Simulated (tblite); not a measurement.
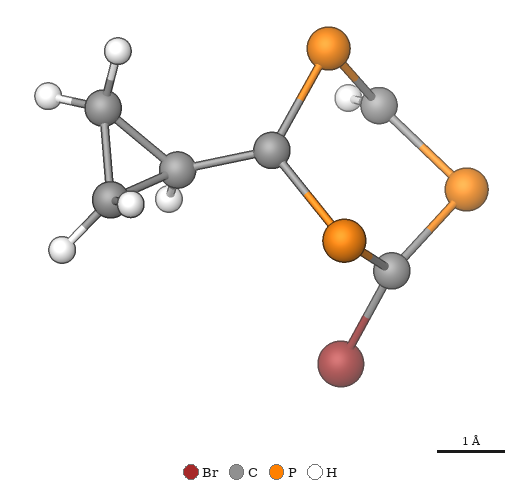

C$_{6}$H$_{6}$BrP$_{3}$, before the relaxation. Style: ball-and-stick. Shown at a tilt.

Computed with GFN2-xTB geometry optimisation, gas phase in tblite.

```xyz
16

Br    1.9342    2.0299   -2.2095
C     2.0289    0.1790   -1.8978
P     3.5034   -0.5047   -0.9912
C     2.6826   -0.5273    0.6491
P     1.2614   -1.6753    0.9358
C     0.1014   -0.7949   -0.2293
C    -0.8146    0.2608    0.2936
C    -2.2563    0.3008   -0.1391
C    -1.9204   -0.1123    1.2593
P     0.5134   -0.8576   -2.0298
H     2.8969    0.2402    1.3814
H    -0.3603    1.2277    0.4695
H    -2.6380   -0.4709   -0.8034
H    -2.7134    1.2673   -0.3012
H    -2.1555    0.5951    2.0605
H    -2.0712   -1.1486    1.5410
```

> What does the optimiser find from here?

H11 moves most after the best rigid fit: 1.69 Å. Largest moves by element: H 1.69 Å, Br 1.11 Å, P 1.01 Å, C 0.98 Å. Near-neighbour distances that change, for instance: C2–C6 2.729 → 1.481 Å, Br1–C6 3.906 → 2.918 Å, P5–P10 3.166 → 2.201 Å, C2–P5 3.472 → 2.584 Å. New bonds form: C2–C6 (2.73 → 1.48 Å). Among the angles between lasting bonds that change: C2–P10–C6 95.4° → 46.3°, P5–C6–P10 117.0° → 72.7°, P5–C6–C7 119.8° → 130.3°. Among other motions, torsion angles change about P3–C4 by about 75°, C4–P5 by about 55°. The energy falls by 572.8 kJ/mol in 77 geometry steps.

Final geometry:

```xyz
16

Br    0.9012    1.6613   -2.4004
C     1.4215    0.2729   -1.1343
P     3.1944    0.3589   -0.5636
C     2.9099   -0.8686    0.5411
P     1.2232   -1.5450    0.6908
C     0.4008   -0.1007   -0.1283
C    -0.7942    0.6683    0.2672
C    -2.1399    0.3341   -0.3172
C    -1.8403   -0.0060    1.1059
P     0.6082   -1.4255   -1.4189
H     3.6702   -1.2468    1.2059
H    -0.5788    1.7140    0.4602
H    -2.1794   -0.4724   -1.0369
H    -2.8182    1.1455   -0.5296
H    -2.3133    0.5638    1.8905
H    -1.6728   -1.0448    1.3566
```

The end point in the same view:

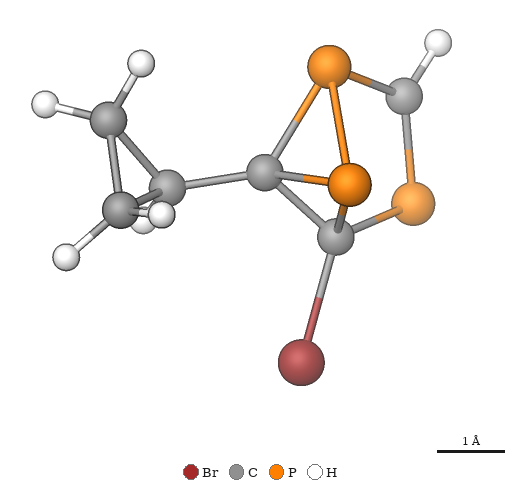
